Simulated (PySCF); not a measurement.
**C2H5FSi: excited-state calculation**

System: C2H5FSi, SMILES F[C@@H]1C[SiH2]1.
Method: TDDFT KT2/6-31G, vertical, gas phase, core orbitals frozen in the response (PySCF 2.14.0).

The run did not end well. The geometry comes from this level: GFN2-xTB.

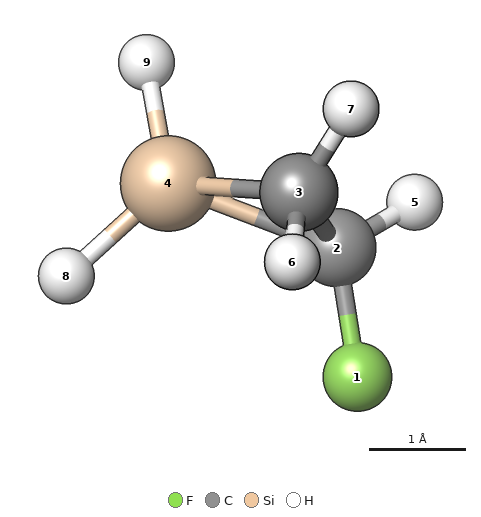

*The structure (ball-and-stick view, seen at a tilt; atoms are numbered from 1 in the order of the input).*

Bond lengths as drawn: C–C 1.53 Å, C–F 1.38 Å, C–H 1.08 to 1.09 Å, C–Si 1.89 to 1.90 Å and H–Si 1.45 Å.

The input:
```
{"job": {"kind": "uv", "xc": "KT2", "basis": "6-31G", "nstates": 12, "ntriplets": 0, "tda": false, "scf": {"diis": false, "max_cycle": 90}}, "charge": 0, "multiplicity": 1}
F     -1.014933    -1.374215    -1.067765
C     -0.633401    -0.665712     0.047704
C     -0.437055     0.833113    -0.175461
Si     1.162924    -0.082214     0.227257
H     -1.262733    -0.973983     0.876623
H     -0.619070     1.160696    -1.189678
H     -0.919938     1.480406     0.542898
H      2.062133    -0.378858    -0.867716
H      1.675633     0.006762     1.580959
```

The first line tells a small driver script what to run in PySCF; the rest is the geometry in Å.

Run as:
```bash
OMP_NUM_THREADS=1 python <driver script> task.json out
```

Output:
```
final grid: 72808 points
cycle   1  E = -473.5177193776  dE =  4.100e-01  |g| = 6.336e-01  |ddm| = 2.840e+00
cycle   2  E = -473.2628614143  dE =  2.549e-01  |g| = 1.269e+00  |ddm| = 2.250e+00
cycle   3  E = -472.7995555010  dE =  4.633e-01  |g| = 1.941e+00  |ddm| = 3.266e+00
cycle   4  E = -462.5749613792  dE =  1.022e+01  |g| = 4.760e+00  |ddm| = 1.228e+01
cycle   5  E = -447.4157432500  dE =  1.516e+01  |g| = 5.727e+00  |ddm| = 1.514e+01
cycle   6  E = -431.9567080327  dE =  1.546e+01  |g| = 4.714e+00  |ddm| = 2.747e+01
cycle   7  E = -359.5121174313  dE =  7.244e+01  |g| = 6.999e+00  |ddm| = 4.310e+01
cycle   8  E = -423.6638063597  dE = -6.415e+01  |g| = 4.093e+00  |ddm| = 4.367e+01
cycle   9  E = -353.5626365485  dE =  7.010e+01  |g| = 7.121e+00  |ddm| = 4.543e+01
cycle  10  E = -426.1440370213  dE = -7.258e+01  |g| = 4.369e+00  |ddm| = 4.349e+01
[... 70 cycles left out ...]
cycle  81  E = -351.6433471664  dE =  7.424e+01  |g| = 6.410e+00  |ddm| = 4.741e+01
cycle  82  E = -425.8856405617  dE = -7.424e+01  |g| = 4.488e+00  |ddm| = 4.741e+01
cycle  83  E = -351.6433471664  dE =  7.424e+01  |g| = 6.410e+00  |ddm| = 4.741e+01
cycle  84  E = -425.8856405617  dE = -7.424e+01  |g| = 4.488e+00  |ddm| = 4.741e+01
cycle  85  E = -351.6433471664  dE =  7.424e+01  |g| = 6.410e+00  |ddm| = 4.741e+01
cycle  86  E = -425.8856405617  dE = -7.424e+01  |g| = 4.488e+00  |ddm| = 4.741e+01
cycle  87  E = -351.6433471664  dE =  7.424e+01  |g| = 6.410e+00  |ddm| = 4.741e+01
cycle  88  E = -425.8856405617  dE = -7.424e+01  |g| = 4.488e+00  |ddm| = 4.741e+01
cycle  89  E = -351.6433471664  dE =  7.424e+01  |g| = 6.410e+00  |ddm| = 4.741e+01
cycle  90  E = -425.8856405617  dE = -7.424e+01  |g| = 4.488e+00  |ddm| = 4.741e+01
SCF not converged, last energy = -425.8856405617
```

Outcome:

```tsv
quantity	value
outcome	not converged
total energy	−425.885641 hartree
HOMO	−35.64 eV
LUMO	−29.71 eV
dipole moment	156.81 D
hardware	1 CPU thread, shared host
wall time	19 s
peak memory	0.42 GiB
```

Some settings of this run were drawn to be unusual or wrong. The run did not converge. At least one of its steps failed, so the values that rest on that step are not results.

Hardware: one thread of Arm Neoverse V1. The machine was shared with other jobs.
